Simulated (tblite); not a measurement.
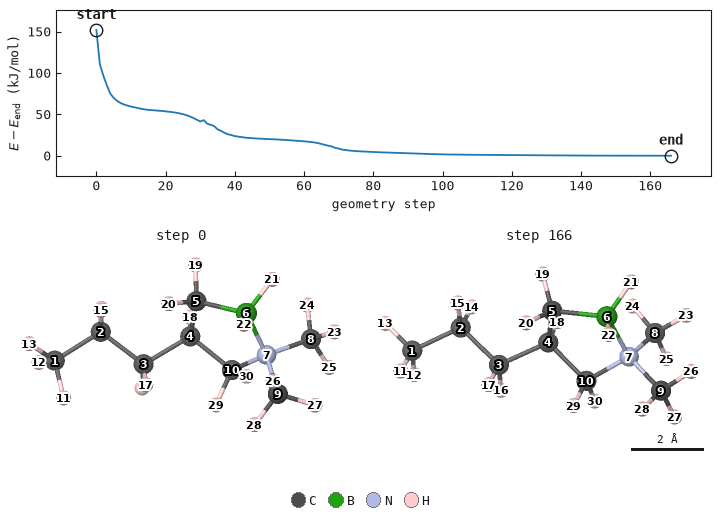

First and last geometry of a relaxation of C8H20BN, with the history of the run. The picture is a ball-and-stick view, seen at a tilt.

These are results of GFN2-xTB geometry optimisation, gas phase in tblite 0.8.0, not measurements. 

### Read the history and describe the run.

It converged. After 166 geometry steps the energy has fallen by 151.9 kJ/mol. H26 moves most after the best rigid fit: 1.83 Å. By element the largest moves are H 1.83 Å, C 0.69 Å, B 0.40 Å, N 0.17 Å. Among the contacts that change: B6–N7 1.521 → 1.668 Å, C5–B6 1.573 → 1.639 Å, N7–C10 1.412 → 1.468 Å, C10–H29 1.136 → 1.092 Å. Among the angles between lasting bonds that change: C5–B6–H21 107.7° → 115.3°, B6–N7–C10 109.1° → 103.7°, C1–C2–H15 104.1° → 109.5°. Among other motions, torsion angles change about N7–C9 by about 50°, C1–C2 by about 40°, C4–C10 by about 35°.

```json
{"step": "0", "E − E(0), kJ/mol": "0.00"}
{"step": "1", "E − E(0), kJ/mol": "-41.32"}
{"step": "2", "E − E(0), kJ/mol": "-54.93"}
{"step": "3", "E − E(0), kJ/mol": "-66.54"}
{"step": "4", "E − E(0), kJ/mol": "-76.65"}
{"step": "5", "E − E(0), kJ/mol": "-82.06"}
{"step": "6", "E − E(0), kJ/mol": "-85.62"}
{"step": "7", "E − E(0), kJ/mol": "-88.21"}
{"step": "8", "E − E(0), kJ/mol": "-89.96"}
{"step": "9", "E − E(0), kJ/mol": "-91.29"}
{"step": "10", "E − E(0), kJ/mol": "-92.39"}
{"step": "18", "E − E(0), kJ/mol": "-97.36"}
{"step": "26", "E − E(0), kJ/mol": "-102.86"}
{"step": "35", "E − E(0), kJ/mol": "-119.95"}
{"step": "43", "E − E(0), kJ/mol": "-130.01"}
{"step": "51", "E − E(0), kJ/mol": "-132.01"}
{"step": "59", "E − E(0), kJ/mol": "-134.12"}
{"step": "67", "E − E(0), kJ/mol": "-139.77"}
{"step": "76", "E − E(0), kJ/mol": "-146.55"}
{"step": "84", "E − E(0), kJ/mol": "-147.99"}
{"step": "92", "E − E(0), kJ/mol": "-149.14"}
{"step": "100", "E − E(0), kJ/mol": "-150.25"}
{"step": "109", "E − E(0), kJ/mol": "-150.73"}
{"step": "117", "E − E(0), kJ/mol": "-150.92"}
{"step": "125", "E − E(0), kJ/mol": "-151.17"}
{"step": "133", "E − E(0), kJ/mol": "-151.47"}
{"step": "141", "E − E(0), kJ/mol": "-151.70"}
{"step": "150", "E − E(0), kJ/mol": "-151.79"}
{"step": "158", "E − E(0), kJ/mol": "-151.84"}
{"step": "166", "E − E(0), kJ/mol": "-151.87"}
```

The GFN2-xTB geometry optimisation behind this (30 atoms in its input) took 1.4 s of wall time on one thread of Arm Neoverse V2, with a peak memory of 0.18 GiB. The host was shared with other jobs.
